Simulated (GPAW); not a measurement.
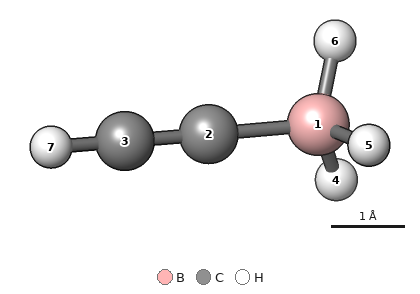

Fig. 1: The structure as given in the input (ball-and-stick view, seen at a tilt; atoms are numbered from 1 in the order of the input). Bond lengths as drawn: B–C 1.57 Å, B–H 1.23 Å, C–C 1.21 Å and C–H 1.06 Å.

**Property calculation of C2H4B (charge +2)**

System: C2H4B, charge +2.
Method: PBE/plane waves, scalar-relativistic datasets (GPAW 26.7.0).

Some settings of this run were made unusual or wrong on purpose. The geometry comes from this level: GFN2-xTB.

The input (sp.py):
```python
from ase.io import read
from gpaw import GPAW, PW

molecule = read("gs.xyz")
molecule.center(vacuum=5.5)

dft = GPAW(mode={"name": "pw", "ecut": 450},
           xc="PBE",
           charge=2,
           occupations={"name": "fermi-dirac", "width": 0.3},
           maxiter=81,
           txt="-")
molecule.calc = dft

energy = molecule.get_potential_energy()
print(f"Energy                  {energy:.5f} eV")
forces = molecule.get_forces()
print("Forces (eV/Ang)")
for symbol, f in zip(molecule.symbols, forces):
    print(f'{symbol:2} {f[0]:9.4f} {f[1]:9.4f} {f[2]:9.4f}')
homo, lumo = dft.get_homo_lumo()
print(f"HOMO = {homo:.3f} eV")
print(f"LUMO = {lumo:.3f} eV")
print(f"Gap                     {lumo - homo:.3f} eV")
```

File gs.xyz:
```
7

B     -0.762590     0.586710    -0.252460
C      0.441630    -0.346170     0.145280
C      1.367110    -1.053930     0.452870
H     -1.743190    -0.103170    -0.531940
H     -0.449000     1.267510    -1.228590
H     -1.037060     1.326040     0.692310
H      2.183100    -1.676990     0.722530
```

Machine: 1 thread of Arm Neoverse V1, 24 GiB of memory available, shared host.

Launch command:
```bash
python sp.py > sp.log
```

The program's output:
```
__  _  _
 | _ |_)|_||  |
 |__||  | ||/\| - 26.7.0

units:  Angstrom and eV
cores:  1
OpenMP: False

Versions:
  Python: 3.12.14
  ASE:    3.29.0
  Numpy:  2.5.5
  Scipy:  1.18.1
  Libxc:  7.0.0

        _gpaw.cpython-312-aarch64-linux-gnu.so

Input parameters:
  mode=PW(ecut=450),
  charge=2,
  maxiter=81,
  occupations=Occupations(name='fermi-dirac', width=0.3),
  xc=XC(name='PBE')

Diagonalizing LCAO Hamiltonian
Converting LCAO to pw mode
          .------------------------------------.
         /|                                    |
        / |                                    |
       /  |                                    |
      /   |                                    |
     /    |                                    |
    /     |                                    |
   /      |                                    |
  /       |                                    |
 *        |                                    |
 |        |           H                        |
 |        |                                    |
 |        |           B C C H                  |
 |        |        H   H                       |
 |        |                                    |
 |        |                                    |
 |        .------------------------------------.
 |       /                                    /
 |      /                                    /
 |     /                                    /
 |    /                                    /
 |   /                                    /
 |  /                                    /
 | /                                    /
 |/                                    /
 *------------------------------------*

Atoms  # Å, Bohr magnetons
|   | symbol |        x |        y |        z |    initial magnetic moments |
|---|--------|----------|----------|----------|-----------------------------|
| 0 |      B | 6.480600 | 7.763700 | 6.476130 | ( 0.0000,  0.0000,  0.0000) |
| 1 |      C | 7.684820 | 6.830820 | 6.873870 | ( 0.0000,  0.0000,  0.0000) |
| 2 |      C | 8.610300 | 6.123060 | 7.181460 | ( 0.0000,  0.0000,  0.0000) |
| 3 |      H | 5.500000 | 7.073820 | 6.196650 | ( 0.0000,  0.0000,  0.0000) |
| 4 |      H | 6.794190 | 8.444500 | 5.500000 | ( 0.0000,  0.0000,  0.0000) |
| 5 |      H | 6.206130 | 8.503030 | 7.420900 | ( 0.0000,  0.0000,  0.0000) |
| 6 |      H | 9.426290 | 5.500000 | 7.451120 | ( 0.0000,  0.0000,  0.0000) |

Unit cell  # Å
| periodic |         x |         y |         z |   lengths |    angles |
|----------|-----------|-----------|-----------|-----------|-----------|
|       no | 14.926290 |  0.000000 |  0.000000 | 14.926290 | 90.000000 |
|       no |  0.000000 | 14.003030 |  0.000000 | 14.003030 | 90.000000 |
|       no |  0.000000 |  0.000000 | 12.951120 | 12.951120 | 90.000000 |

Number of symmetries: 1
Symmetry operations  # r_c * U_cc + t_c -> r_c
|   | kind |            matrix            |
|---|------|------------------------------|
| 0 |  E   |  1, 0, 0,  0, 1, 0,  0, 0, 1 |

BZ-sampling:
  Number of BZ points: 1
  Number of IBZ points: 1

  Monkhorst-Pack size: [1, 1, 1]
  Monkhorst-Pack shift: [0, 0, 0]

K-points  # in reciprocal-cell coordinates
|   |                                coordinates |     weight |
|---|--------------------------------------------|------------|
| 0 | (  0.00000000,   0.00000000,   0.00000000) | 1.00000000 |

Plane wave coefficients: 29336
Cutoff: 450.00000000000006 eV

Spin-components: 1 (collinear spins)
Bands:           12
Projectors:      27
Spin-degeneracy: 2
Datatype:        float64

  Storage: CPU
  Wave functions: 5_632_512 bytes (5_632_512 per core)
  Projectors: 13_611_904 bytes (13_611_904 per core)

Parallelization:
  kpt:    1
  domain: 1
  band:   1

Density:
  Valence electrons: 15.0
  Components: 1
  Grid points: [75 70 64]
  Charge: 2.0  # |e|

Potential:
  Grid points: [75 70 64]

species:
  B:
    name:    Boron
    Z:       5.0
    valence: 3
    core:    2
    charge:  0.0  # [|e|]
    file:    B.PBE.gz
    compensation charges:
      type: gauss
      rc: 0.20  # [Å]
      lmax: 2
    cutoffs:
      filter: 1.14  # [Å]
      core: 1.38  # [Å]
    projectors
    | kind |    occ | energy [eV] | rcut [Å] |
    |------|--------|-------------|----------|
    |   2s |  2.000 |      -9.443 |    0.635 |
    |   2p |  1.000 |      -3.606 |    0.635 |
    |    s |        |      17.768 |    0.635 |
    |    p |        |      23.605 |    0.635 |
    |    d |        |       0.000 |    0.635 |

    Using partial waves for B as LCAO basis

  C:
    name:    Carbon
    Z:       6.0
    valence: 4
    core:    2
    charge:  0.0  # [|e|]
    file:    C.PBE.gz
    compensation charges:
      type: gauss
      rc: 0.20  # [Å]
      lmax: 2
    cutoffs:
      filter: 1.14  # [Å]
      core: 1.14  # [Å]
    projectors
    | kind |    occ | energy [eV] | rcut [Å] |
    |------|--------|-------------|----------|
    |   2s |  2.000 |     -13.751 |    0.635 |
    |   2p |  2.000 |      -5.284 |    0.635 |
    |    s |        |      13.461 |    0.635 |
    |    p |        |      21.927 |    0.635 |
    |    d |        |       0.000 |    0.635 |

    Using partial waves for C as LCAO basis

  H:
    name:    Hydrogen
    Z:       1.0
    valence: 1
    core:    0
    charge:  0.0  # [|e|]
    file:    H.PBE.gz
    compensation charges:
      type: gauss
      rc: 0.15  # [Å]
      lmax: 2
    cutoffs:
      filter: 0.85  # [Å]
      core: 0.53  # [Å]
    projectors
    | kind |    occ | energy [eV] | rcut [Å] |
    |------|--------|-------------|----------|
    |   1s |  1.000 |      -6.494 |    0.476 |
    |    s |        |      20.717 |    0.476 |
    |    p |        |       0.000 |    0.476 |

    Using partial waves for H as LCAO basis

Reference energy: -2774.706447  # eV

eigensolver:
  PPCG
  Converge bands: occupied
  niter=2

density mixing:
  MSR1-Mixer
  Pratt-step length: 0.05
  Maximum mixing coefficient: 0.75
  Old densities: 10
  SVD Regularization: 0.005
  Good broyden scale: 1.0
  Trust region scale: 1.0
  Backstep threshold: 4.0
  History deletion threshold: 6.0
  Fourier metric: weight=20.0, sigma=0.015

occupation numbers:
  Fermi-Dirac:
    width: 0.3000  # eV

poisson solver:
  ecut: 3600.0000000000005  # eV
  # using Gaussian-shaped compensation charge: e^(-alpha r^2)
  alpha: 0.07688352642221638   # bohr^-2
xc functional:
  name: PBE with 2 nearest neighbor stencil

Initialization done in: 1.816 s

convergence criteria:
- Maximum [total energy] change in last 3 cyles: 0.0005 eV / valence electron
- Maximum integral of absolute [dens]ity change: 0.0001 electrons / valence electron
- Maximum integral of absolute [eigenst]ate change: 4e-08 eV^2 / valence electron
maximum number of iterations: 81

SCF iterations
|iter     |     time |      energy | eigst |  dens |
|---------|----------|-------------|-------|-------|
|iter:   1| 00:00:03 |  -11.882268 | +1.11 |       |
|iter:   2| 00:00:04 |  -10.988005 | -0.48 | -0.46 |
|iter:   3| 00:00:06 |  -10.639912 | -0.45 | -0.52 |
|iter:   4| 00:00:07 |   -6.010398 | -1.06 | -0.53 |
|iter:   5| 00:00:09 |   -5.989901 | -1.78 | -1.01 |
|iter:   6| 00:00:11 |   -5.747833 | -2.43 | -1.07 |
|iter:   7| 00:00:12 |   -5.778731 | -2.84 | -1.74 |
|iter:   8| 00:00:14 |   -5.740313 | -3.12 | -1.46 |
|iter:   9| 00:00:15 |   -5.739609 | -4.45 | -2.65 |
|iter:  10| 00:00:17 |   -5.739583c| -5.70 | -3.24 |
|iter:  11| 00:00:19 |   -5.739564c| -6.62 | -3.66 |
|iter:  12| 00:00:20 |   -5.739564c| -7.36 | -3.94 |
|iter:  13| 00:00:22 |   -5.739564c| -7.90c| -4.60c|

Converged in 13 steps
SCF loop duration: 19.317 s (1.486 s/step)
Energy contributions relative to reference atoms: (reference = -2774.706447)

Energy contributions:
  Kinetic:          19.290881
  Coulomb:         -12.009927
  Zero:              0.011251
  External:          0.000000
  Xc:              -12.645968
  Entropy:          -0.771602
  Spinorbit:         0.000000
  ----------------------------
  Free energy:      -6.125365
  Extrapolated:     -5.739564

dipole moment: (14.870639, 14.057305, 13.588763)  # |e|*Ang

Fermi level: -21.876
Eigenvalues  # (at kpt = [0.000, 0.000, 0.000])
| band index |      eig [eV] | occ [0-2] |
|------------|---------------|-----------|
|          0 |       -34.878 |     2.000 |
|          1 |       -28.693 |     2.000 |
|          2 |       -27.246 |     2.000 |
|          3 |       -23.809 |     1.997 |
|          4 |       -23.218 |     1.977 |
|          5 |       -23.217 |     1.977 |
|          6 |       -21.566 |     0.525 |
|          7 |       -21.565 |     0.523 |
|          8 |       -14.395 |     0.000 |
|          9 |       -14.394 |     0.000 |
|         10 |        -9.947 |     0.000 |
|         11 |        -9.396 |     0.000 |

Gap: 1.651 eV
Transition (v -> c):
  (s=0, k=0, n=5, [0.00, 0.00, 0.00]) -> (s=0, k=0, n=6, [0.00, 0.00, 0.00])
No difference between direct/indirect transitions
vacuum-level: -3.142  # V
Energy                  -5.73956 eV

Forces  # eV/Ang
|        x |        y |        z |
|----------|----------|----------|
|  4.98311 | -3.88011 |  1.63326 |  # B    0
| -8.98010 |  6.90723 | -2.96712 |  # C    1
|  5.42370 | -4.15973 |  1.81262 |  # C    2
| -1.80097 | -0.57803 | -0.53167 |  # H    3
| -0.03737 |  1.29205 | -1.48543 |  # H    4
| -0.84169 |  1.37873 |  1.15442 |  # H    5
|  1.24905 | -0.95630 |  0.41957 |  # H    6

Force computation time: 1.038  # s
Forces (eV/Ang)
B     4.9831   -3.8801    1.6333
C    -8.9801    6.9072   -2.9671
C     5.4237   -4.1597    1.8126
H    -1.8010   -0.5780   -0.5317
H    -0.0374    1.2921   -1.4854
H    -0.8417    1.3787    1.1544
H     1.2491   -0.9563    0.4196
HOMO = -21.566 eV
LUMO = -21.565 eV
Gap                     0.001 eV
```

Outcome:

- outcome: converged
- energy relative to the program's reference atoms: −5.7396 eV
- largest force: 11.711 eV/Å
- wall time: 23 s
- peak memory: 0.72 GiB

Some settings of this run were drawn to be unusual or wrong (smear set to fermi-dirac; width set to 0.3). It converged; results that depend on the unusual settings are not reference values.
